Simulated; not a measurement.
BBrH4SSi (SMILES [SiH3]SBBr)

```xyz
8

Si   -1.2990   -0.0342   -0.0486
S     0.2984   -0.1595   -1.4786
B     1.6122   -0.1636   -0.1308
Br    2.4129    1.5596    0.4930
H    -2.5869   -0.0098   -0.7576
H    -1.2568   -1.2027    0.8436
H    -1.1572    1.1964    0.7443
H     1.9765   -1.1862    0.3347
```

Not at a stationary point (largest force 1.8 eV/Å).

All numbers below come from an electronic-structure code, SCF cam_b3lyp, Gaussian basis.

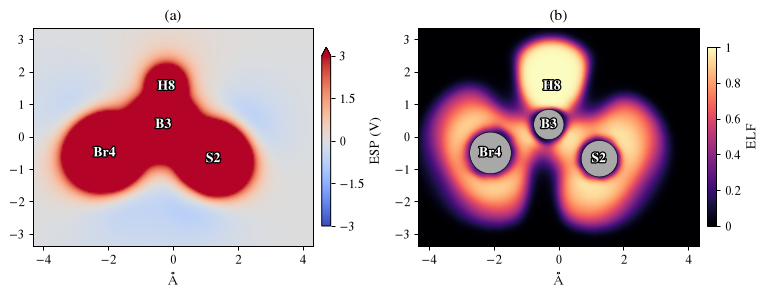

Figure 1. (a) electrostatic potential; (b) ELF on the plane of atoms S2, B3 and H8. Grey discs cover the atomic cores in the ELF map.

Read the bonding off the picture.

- The plane passes through S, B, Br and H nuclei.
- B–S (1.88 Å): the ELF peaks at about 0.95 between the atoms; a shared electron pair.
- B–Br (2.00 Å): the ELF peaks at about 0.90 between the atoms (a polar covalent bond).
- B–H (1.18 Å): the ELF climbs to about 1 towards the hydrogen, as it does in any bond to H; a covalent bond by its length.
- The ELF also peaks beside Br4 and S2, away from the bonds: lone-pair regions.
- In this plane, outside the dense part of the molecule, the potential is most negative (−0.7 V) near S2.

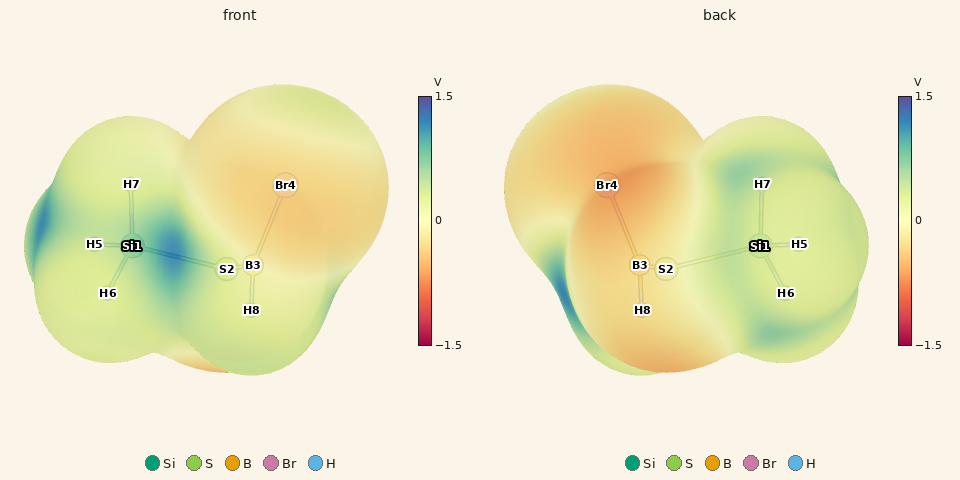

Figure 2. The electrostatic potential painted on the density surface at 0.001 e/bohr³, seen from the front and from behind; the colour scale runs from red (negative) to blue (positive).

Which sites attract a positive test charge, and which a negative one?

A positive charge is drawn to the negative regions and a negative charge to the positive ones. The most negative region (about −0.7 V, or −16 kcal/mol for a unit charge) lies over S2, the most positive (about +1.2 V, or +28 kcal/mol for a unit charge) over Si1 and B3. Br4 shows a σ-hole: about +0.3 V at the tip opposite its bond, against about −0.3 V, or −7 kcal/mol for a unit charge on its flanks.

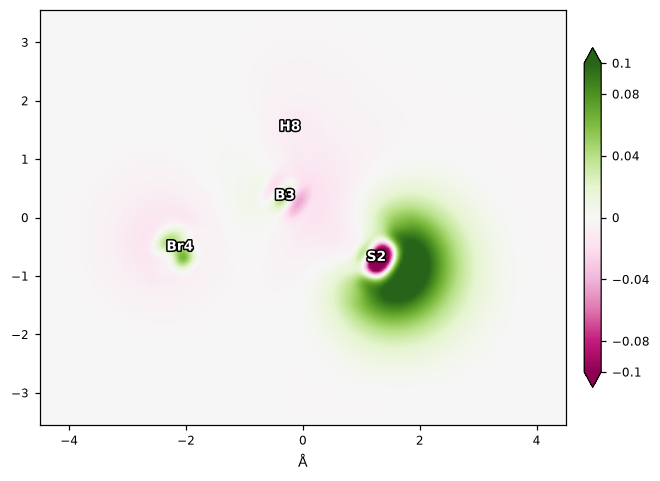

Figure 3. One frontier orbital on the plane of atoms S2, B3 and H8 (values in Å⁻³ᐟ²; the overall sign is arbitrary).

Which orbital is it: HOMO or LUMO?

The LUMO, at −1.28 eV. By Hirshfeld shares it lies mainly on B3 (about 50 %), Br4 (about 15 %), S2 (about 10 %), Si1 (about 10 %) and H8 (about 5 %).

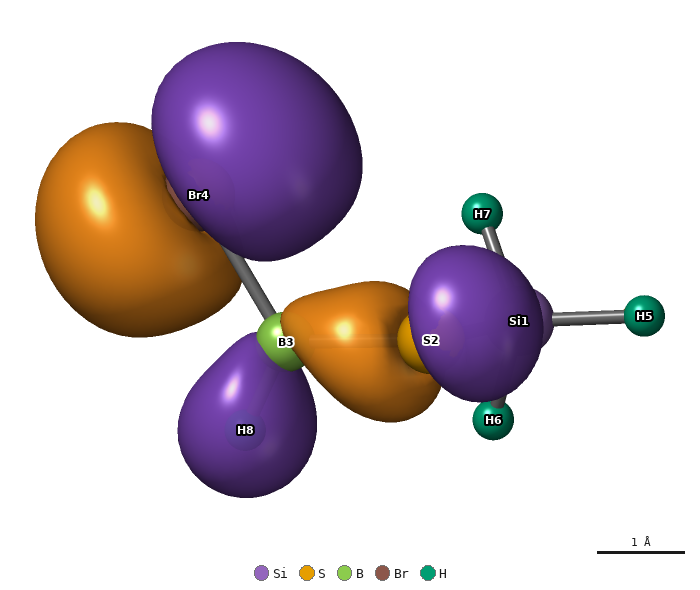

Figure 4. The HOMO−1 at ±0.08 Å⁻³ᐟ² (orange and purple are the two phases), seen at an oblique angle.

Describe this orbital and give its energy.

It lies mainly on Br4 (about 75 %), S2 (about 10 %) and B3 (about 5 %); largely a lone pair of Br4. Its energy is −9.55 eV.

Run time: the run behind this (8 atoms in its input) took 5.9 s (wall time) on one thread of Arm Neoverse V1. The host was shared, and the program was a development build.
